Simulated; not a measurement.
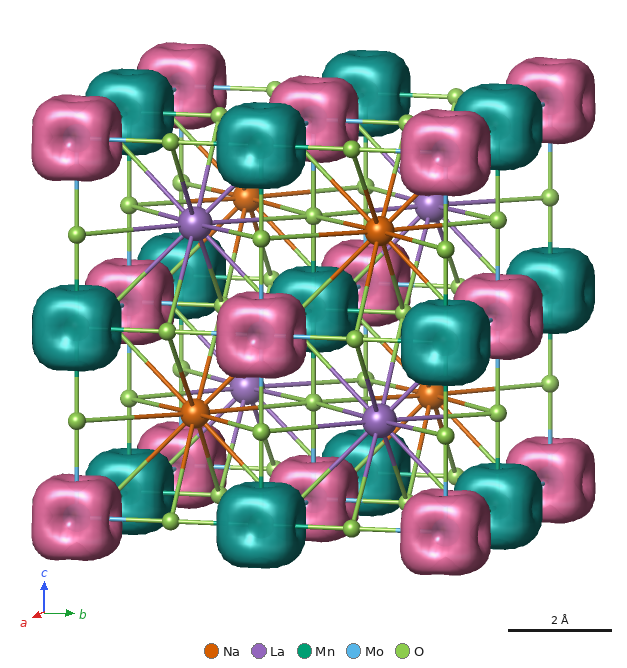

Figure 1: NaLaMnMoO6. Isosurfaces of the spin density (up minus down) at +0.08 (teal) and −0.08 e/Å³ (pink), seen slightly off an axis. Sticks mark near contacts.

Space group F-43m; a generated structure, not necessarily the stable one; computed pressure about 20 GPa in this cell; the program warned that a starting moment wasn't kept; spin-polarised.

Theory: Kohn-Sham DFT of a periodic cell, PBE, built-in PAW.

In a PAW calculation such maps are meaningful between the atoms, not at the nuclei.

Question: Which atoms carry the moments, and with what signs?

Answer: The largest spin moments sit on Mn: +1.5 μB (×4); Mo: −0.4 μB (×4) in one cell of 40 atoms: ferrimagnetic (opposed moments on unlike sites) in this solution. The cell of the calculation (10 atoms) carries 1.0 μB of net spin moment.

Run time: the PBE cell relaxation behind this (10 atoms in its input) took 24 s of wall time on 8 threads of Arm Neoverse V2, with a peak memory of 0.72 GiB. The host was shared, and the program was a development build.
